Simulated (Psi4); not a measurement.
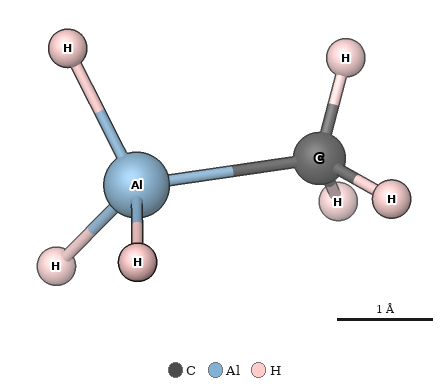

*The input geometry (ball-and-stick view, seen at a tilt). Sticks mark near contacts.*

Bond lengths as drawn: Al–C 2.05 Å, Al–H 1.63 Å and C–H 1.10 Å.

# Run report: CH₆Al (charge −1), field calculation

CH₆Al, charge −1, computed with ACPF/heavy-aug-cc-pVDZ, RHF, in an applied electric field (Psi4 1.11).

The geometry comes from this level: GFN2-xTB.

The input (job.in):
```
memory 1600 mb

molecule {
  -1 1
  C     -0.185370     0.110880    -1.047660
  Al     0.169610    -0.101930     0.963040
  H     -0.521810    -0.816370    -1.536220
  H      0.700640     0.430360    -1.617480
  H     -0.960790     0.856480    -1.281010
  H     -0.795660     0.899680     1.806550
  H      1.722010     0.255820     1.292680
  H     -0.128620    -1.634930     1.420110
  units angstrom
  symmetry c1
  no_reorient
  no_com
}

set {
  basis heavy-aug-cc-pVDZ
  scf_type df
  freeze_core true
  perturb_h true
  perturb_with dipole
  perturb_dipole [0.0, 0.0, -0.005]
}

result = energy("acpf")
print_variables()
```

Hardware: 1 thread of Intel Xeon (Emerald Rapids), 16 GiB of memory available, shared host.

Launch command:
```bash
psi4 -i job.in -o job.out -n 1
```

What the program printed:
```
Psi4 1.11 release

   => Loading Basis Set <=

    Name: HEAVY-AUG-CC-PVDZ
    Role: ORBITAL
    Keyword: BASIS

         ---------------------------------------------------------
                                   SCF
                              RHF Reference
                        1 Threads,   1525 MiB Core
         ---------------------------------------------------------

  ==> Geometry <==

    Molecular point group: c1
    Full point group: C1

    Geometry (in Angstrom), charge = -1, multiplicity = 1:

       Center              X                  Y                   Z               Mass
    ------------   -----------------  -----------------  -----------------  -----------------
         C           -0.185370000000     0.110880000000    -1.047660000000    12.000000000000
         AL           0.169610000000    -0.101930000000     0.963040000000    26.981538530000
         H           -0.521810000000    -0.816370000000    -1.536220000000     1.007825032230
         H            0.700640000000     0.430360000000    -1.617480000000     1.007825032230
         H           -0.960790000000     0.856480000000    -1.281010000000     1.007825032230
         H           -0.795660000000     0.899680000000     1.806550000000     1.007825032230
         H            1.722010000000     0.255820000000     1.292680000000     1.007825032230
         H           -0.128620000000    -1.634930000000     1.420110000000     1.007825032230

  Running in c1 symmetry.

  Rotational constants: A =      1.66058  B =      0.28608  C =      0.28607 [cm^-1]
  Rotational constants: A =  49782.85311  B =   8576.61003  C =   8576.31040 [MHz]
  Nuclear repulsion =   55.074789428959512

  Charge       = -1
  Multiplicity = 1
  Electrons    = 26
  Nalpha       = 13
  Nbeta        = 13

  ==> Algorithm <==

  SCF Algorithm Type is DF.
  DIIS enabled.
  MOM disabled.
  Fractional occupation disabled.
  Guess Type is SAD.
  Energy threshold   = 1.00e-08
  Density threshold  = 1.00e-08
  Integral threshold = 1.00e-12

  ==> Primary Basis <==

  Basis Set: HEAVY-AUG-CC-PVDZ
    Blend: HEAVY-AUG-CC-PVDZ
    Number of shells: 38
    Number of basis functions: 80
    Number of Cartesian functions: 84
    Spherical Harmonics?: true
    Max angular momentum: 2

   => Loading Basis Set <=

    Name: (HEAVY-AUG-CC-PVDZ AUX)
    Role: JKFIT
    Keyword: DF_BASIS_SCF

  ==> Integral Setup <==

  DFHelper Memory: AOs need 0.019 GiB; user supplied 1.118 GiB.
  SCF_SUBTYPE=INCORE selected. In-core MEM_DF algorithm will be used.
  Using in-core AOs.

  ==> MemDFJK: Density-Fitted J/K Matrices <==

    J tasked:                   Yes
    K tasked:                   Yes
    wK tasked:                   No
    Memory [MiB]:              1144
    Algorithm:                 Core
    Schwarz Cutoff:           1E-12
    Mask sparsity (%):       0.0000
    Fitting Condition:        1E-10

   => Auxiliary Basis Set <=

  Basis Set: (HEAVY-AUG-CC-PVDZ AUX)
    Blend: HEAVY-AUG-CC-PVDZ-JKFIT
    Number of shells: 122
    Number of basis functions: 352
    Number of Cartesian functions: 401
    Spherical Harmonics?: true
    Max angular momentum: 3

  Perturbing V by -0.005000 mu(z).
  Minimum eigenvalue in the overlap matrix is 1.7566816145E-03.
  Reciprocal condition number of the overlap matrix is 2.6999404569E-04.
    Using symmetric orthogonalization.

  ==> Pre-Iterations <==

  SCF Guess: Superposition of Atomic Densities via on-the-fly atomic UHF (no occupation information).

   -------------------------
    Irrep   Nso     Nmo
   -------------------------
     A         80      80
   -------------------------
    Total      80      80
   -------------------------

  ==> Iterations <==

                           Total Energy        Delta E     RMS |[F,P]|

   @DF-RHF iter SAD:  -282.29790814272707   -2.82298e+02   0.00000e+00
   @DF-RHF iter   1:  -283.14402214013211   -8.46114e-01   5.41523e-03 ADIIS/DIIS
   @DF-RHF iter   2:  -283.24080498191364   -9.67828e-02   2.63078e-03 ADIIS/DIIS
   @DF-RHF iter   3:  -283.26624293313000   -2.54380e-02   3.29024e-04 ADIIS/DIIS
   @DF-RHF iter   4:  -283.26723680066829   -9.93868e-04   7.37703e-05 DIIS
   @DF-RHF iter   5:  -283.26729115934074   -5.43587e-05   1.52494e-05 DIIS
   @DF-RHF iter   6:  -283.26729448821010   -3.32887e-06   2.98446e-06 DIIS
   @DF-RHF iter   7:  -283.26729461578498   -1.27575e-07   5.08284e-07 DIIS
   @DF-RHF iter   8:  -283.26729461954574   -3.76076e-09   9.60942e-08 DIIS
   @DF-RHF iter   9:  -283.26729461968262   -1.36879e-10   1.91278e-08 DIIS
   @DF-RHF iter  10:  -283.26729461968938   -6.76437e-12   3.79805e-09 DIIS
  Energy and wave function converged.

  ==> Post-Iterations <==

    Orbital Energies [Eh]
    ---------------------

    Doubly Occupied:

       1A    -58.215802     2A    -11.019009     3A     -4.630890
       4A     -2.945321     5A     -2.945288     6A     -2.945133
       7A     -0.733453     8A     -0.353702     9A     -0.353400
      10A     -0.346287    11A     -0.196248    12A     -0.184096
      13A     -0.182668

    Virtual:

      14A      0.125156    15A      0.156289    16A      0.157007
      17A      0.200158    18A      0.227808    19A      0.231941
      20A      0.232915    21A      0.285053    22A      0.310152
      23A      0.310537    24A      0.360281    25A      0.373029
      26A      0.373296    27A      0.411585    28A      0.412522
      29A      0.462032    30A      0.480888    31A      0.482376
      32A      0.517236    33A      0.556796    34A      0.604429
      35A      0.610371    36A      0.610490    37A      0.626997
      38A      0.628052    39A      0.648877    40A      0.714043
      41A      0.714238    42A      0.822426    43A      0.823554
      44A      0.854136    45A      0.870243    46A      0.870370
      47A      0.990424    48A      1.117333    49A      1.117903
      50A      1.212981    51A      1.266583    52A      1.334494
      53A      1.335546    54A      1.466308    55A      1.482455
      56A      1.483047    57A      1.651318    58A      1.747714
      59A      1.781963    60A      1.782205    61A      1.877457
      62A      1.905228    63A      1.905922    64A      1.959622
      65A      2.080844    66A      2.081382    67A      2.106130
      68A      2.178074    69A      2.178867    70A      2.224867
      71A      2.225263    72A      2.300077    73A      2.408513
      74A      2.409793    75A      2.483948    76A      2.678164
      77A      2.678377    78A      2.964593    79A      3.021763
      80A      3.022165

    Final Occupation by Irrep:
              A
    DOCC [    13 ]
    NA   [    13 ]
    NB   [    13 ]

  @DF-RHF Final Energy:  -283.26729461968938

   => Energetics <=

    Nuclear Repulsion Energy =             55.0747894289595123
    One-Electron Energy =                -506.5815731650266116
    Two-Electron Energy =                 168.2394891163777402
    Total Energy =                       -283.2672946196893804

Computation Completed

Properties will be evaluated at   0.000000,   0.000000,   0.000000 [a0]

Properties computed using the SCF density matrix

 Multipole Moments:

 ------------------------------------------------------------------------------------
     Multipole            Electronic (a.u.)      Nuclear  (a.u.)        Total (a.u.)
 ------------------------------------------------------------------------------------

 L = 1.  Multiply by 2.5417464519 to convert [e a0] to [Debye]
 Dipole X            :         -2.3917907            2.0947236           -0.2970671
 Dipole Y            :          1.4433070           -1.2637921            0.1795149
 Dipole Z            :        -13.3546124           11.9396487           -1.4149637
 Magnitude           :                                                    1.4569134

 ------------------------------------------------------------------------------------

	total time  =          1 seconds =       0.02 minutes
 MINTS: Wrapper to libmints.

   Calculation information:
      Number of threads:                 1
      Number of atoms:                   8
      Number of AO shells:              38
      Number of SO shells:              38
      Number of primitives:            108
      Number of atomic orbitals:        84
      Number of basis functions:        80

      Number of irreps:                  1
      Integral cutoff                 1.00e-12
      Number of functions per irrep: [  80 ]

 OEINTS: Overlap, kinetic, potential, dipole, and quadrupole integrals
         stored in file 35.

      Computing two-electron integrals...done
      Computed 5141899 non-zero two-electron integrals.
        Stored in file 33.

        ==> Transform all two-electron integrals <==

	Presorting SO-basis two-electron integrals.
	Sorting File: SO Ints (nn|nn) nbuckets = 1
	Constructing frozen core operators
	Starting first half-transformation.
	Sorting half-transformed integrals.
	First half integral transformation complete.
	Starting second half-transformation.
	Two-electron integral transformation complete.

	total time  =          1 seconds =       0.02 minutes

        **********************************************************
        *                                                        *
        *                   CCSD Integral Sort                   *
        *                                                        *
        **********************************************************

        CC integral sort will use                    237.55 mb

        Number of (ab|cd) temporary files:                2
        Number of (ab|ci) temporary files:                3
        Starting temporary file number:                 270

        Initial sort........done.

        Sort (IJ|KL)........done.
        Sort (IJ|KA) 1/2....done.
        Sort (IJ|KA) 2/2....done.
        Sort (IA|JB)........done.
        Sort (IJ|AB)........done.
        Sort (IA|BC) 1/3....done.
        Sort (IA|BC) 2/3....done.
        Sort (IA|BC) 3/3....done.
        Sort (AB|CD) 1/2....done.
        Sort (AB|CD) 2/2....done.

	total time  =          1 seconds =       0.02 minutes

        *******************************************************
        *                                                     *
        *                        ACPF                         *
        *          Averaged Coupled Pair Functional           *
        *                                                     *
        *                                                     *
        *******************************************************

  ==> Input parameters <==

        Freeze core orbitals?                 yes
        Use frozen natural orbitals?           no
        r_convergence:                  1.000e-07
        e_convergence:                  1.000e-06
        Number of DIIS vectors:                 8
        Number of frozen core orbitals:         6
        Number of active occupied orbitals:     7
        Number of active virtual orbitals:     67
        Number of frozen virtual orbitals:      0

  ==> Memory <==

        available memory =                           1525.88 mb
        minimum memory requirements for QCISD =         5.12 mb
        (T) algorithm:                                  3.55 mb (low-memory)
        memory requirements for QCISD(T) =              3.55 mb

  ==> Define tiling <==

        v(ab,cd) diagrams will be evaluated in   1 blocks.
        v(ab,ci) diagrams will be evaluated in   1 blocks over ov2.
        v(ab,ci) diagrams will be evaluated in   1 blocks over ov.

  Allocate cpu memory (    44.71 mb).....done.
  Initialize cpu memory..................done.

  Begin ACPF iterations

   Iter  DIIS          Energy       d(Energy)          |d(T)|     time
      0   0 1   -0.2581150816   -0.2581150816    0.2940600475        0
      1   1 1   -0.2899586189   -0.0318435373    0.0618880400        0
      2   2 1   -0.3022376624   -0.0122790435    0.0221794631        0
      3   3 1   -0.3039330919   -0.0016954295    0.0061572536        0
      4   4 1   -0.3040437261   -0.0001106342    0.0026022467        0
      5   5 1   -0.3040664602   -0.0000227341    0.0009454883        0
      6   6 1   -0.3040687043   -0.0000022441    0.0003795372        0
      7   7 1   -0.3040691138   -0.0000004095    0.0001538812        1
      8   8 1   -0.3040691749   -0.0000000611    0.0000746681        0
      9   8 2   -0.3040691896   -0.0000000146    0.0000323313        0
     10   8 3   -0.3040691927   -0.0000000031    0.0000141335        0
     11   8 4   -0.3040691934   -0.0000000007    0.0000047905        0
     12   8 5   -0.3040691935   -0.0000000001    0.0000017286        0
     13   8 6   -0.3040691935   -0.0000000000    0.0000005899        0
     14   8 7   -0.3040691935   -0.0000000000    0.0000002367        0
     15   8 8   -0.3040691935   -0.0000000000    0.0000001042        0
     16   8 1   -0.3040691935   -0.0000000000    0.0000000394        0

  ACPF iterations converged!

  ACPF variational energy:      -0.304069193465
  ACPF transition energy:       -0.304069193129

        OS SCS-MP2 correlation energy:          -0.256155888414
        SS SCS-MP2 correlation energy:          -0.014883947077
        SCS-MP2 correlation energy:             -0.271039835491
      * SCS-MP2 total energy:                 -283.538334455180

        OS MP2 correlation energy:              -0.213463240345
        SS MP2 correlation energy:              -0.044651841231
        MP2 correlation energy:                 -0.258115081576
      * MP2 total energy:                     -283.525409701265

        OS ACPF correlation energy:             -0.259896303558
        SS ACPF correlation energy:             -0.044172889571
        ACPF correlation energy:                -0.304069193465
      * ACPF total energy:                    -283.571363813155

  Total time for ACPF iterations:       0.53 s (user)
                                        0.47 s (system)
                                           1 s (total)

  Time per iteration:                   0.03 s (user)
                                        0.03 s (system)
                                        0.06 s (total)

	total time  =          1 seconds =       0.02 minutes

  Variable Map:
  ----------------------------------------------------------------------------
  "ACPF CORRELATION ENERGY"               =>      -0.304069193465
  "ACPF DOUBLES ENERGY"                   =>      -0.304069193129
  "ACPF OPPOSITE-SPIN CORRELATION ENERGY" =>      -0.259896303558
  "ACPF SAME-SPIN CORRELATION ENERGY"     =>      -0.044172889571
  "ACPF SINGLES ENERGY"                   =>       0.000000000000
  "ACPF TOTAL ENERGY"                     =>    -283.571363813155
  "CURRENT CORRELATION ENERGY"            =>      -0.304069193465
  "CURRENT ENERGY"                        =>    -283.571363813155
  "CURRENT REFERENCE ENERGY"              =>    -283.267294619689
  "DD SOLVATION ENERGY"                   =>       0.000000000000
  "HF KINETIC ENERGY"                     =>     283.267770312254
  "HF POTENTIAL ENERGY"                   =>    -566.535064931943
  "HF TOTAL ENERGY"                       =>    -283.267294619689
  "HF VIRIAL RATIO"                       =>       1.999998320696
  "MP2 CORRELATION ENERGY"                =>      -0.258115081576
  "MP2 DOUBLES ENERGY"                    =>      -0.258115081576
  "MP2 OPPOSITE-SPIN CORRELATION ENERGY"  =>      -0.213463240345
  "MP2 SAME-SPIN CORRELATION ENERGY"      =>      -0.044651841231
  "MP2 SINGLES ENERGY"                    =>       0.000000000000
  "MP2 TOTAL ENERGY"                      =>    -283.525409701265
  "NUCLEAR REPULSION ENERGY"              =>      55.074789428960
  "ONE-ELECTRON ENERGY"                   =>    -506.581573165027
  "PCM POLARIZATION ENERGY"               =>       0.000000000000
  "PE ENERGY"                             =>       0.000000000000
  "SCF ITERATION ENERGY"                  =>    -283.267294619689
  "SCF ITERATIONS"                        =>      10.000000000000
  "SCF TOTAL ENERGY"                      =>    -283.267294619689
  "TWO-ELECTRON ENERGY"                   =>     168.239489116378

  Array Variable Map:
  ----------------------------------------------------------------------------
  "CURRENT DIPOLE"                        =>      -0.297067109450 ... -1.414963682733 1 by 3
  "SCF DIPOLE"                            =>      -0.297067109450 ... -1.414963682733 1 by 3
  "SCF TOTAL ENERGIES"                    =>    -282.297908142727 ... -283.267294619689 1 by 11

    Psi4 run time: 0:00:04.99
```

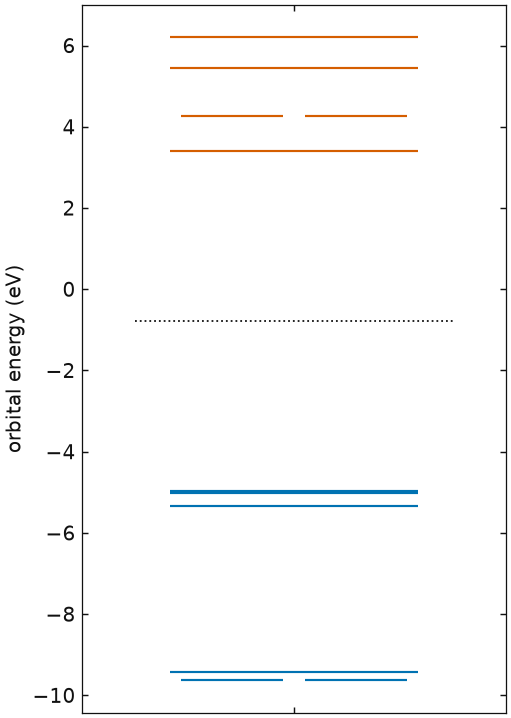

*Orbital energies near the frontier; the dotted line parts filled from empty levels, and levels within 0.02 eV of each other stand side by side.*

Highest filled −4.97 eV, lowest empty 3.41 eV, 8.38 eV apart.

Summary:

- outcome: converged
- total energy: −283.571364 hartree
- SCF energy: −283.267295 hartree
- MP2 energy: −283.525410 hartree
- correlation energy: −0.304069 hartree
- basis functions: 80
- HOMO: −4.97 eV
- LUMO: 3.41 eV
- wall time: 6 s
- peak memory: 0.55 GiB
